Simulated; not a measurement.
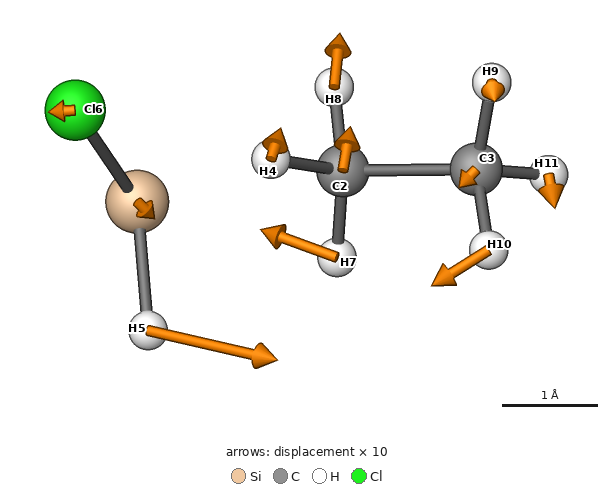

This is a constrained relaxation of C2H7ClSi. The starting structure is drawn; orange arrows show the displacements, magnified 10 times. The two geometries are superimposed by the best rigid fit.

Style: ball-and-stick. Shown from a free direction.

The reaction that was planned forms C2–H4 and breaks Si1–C2, Si1–H4 (atoms numbered from 1 in input order).

All numbers below come from an electronic-structure code, RKS PBE0-D4/def2-SVP. (held fixed: the distance between atoms 2 (C) and 4 (H), the distance between atoms 1 (Si) and 2 (C), the distance between atoms 1 (Si) and 4 (H), counting from 1; force threshold 0.08 eV/Å; at most 120 steps)

Q: Which element moves most?

A: Hydrogen: up to 0.16 Å, against 0.05 Å for carbon.

Q: What happened in the run?

A: The atom that moves furthest after the best rigid fit is an H atom (0.16 Å). Largest moves by element: H 0.16 Å, C 0.05 Å, Cl 0.03 Å, Si 0.03 Å. Some distances before and after: H–Si 2.255 → 2.153 Å, H–Si 1.479 → 1.540 Å, Cl–Si 2.161 → 2.190 Å, C–H 1.081 → 1.097 Å. Among the angles between lasting bonds that change: H–C–H 118.8° → 115.0°, C–C–H 108.0° → 111.0°, C–C–H 106.3° → 108.8°. The optimiser took 4 steps. The run took roughly 20 core-seconds on a shared host.
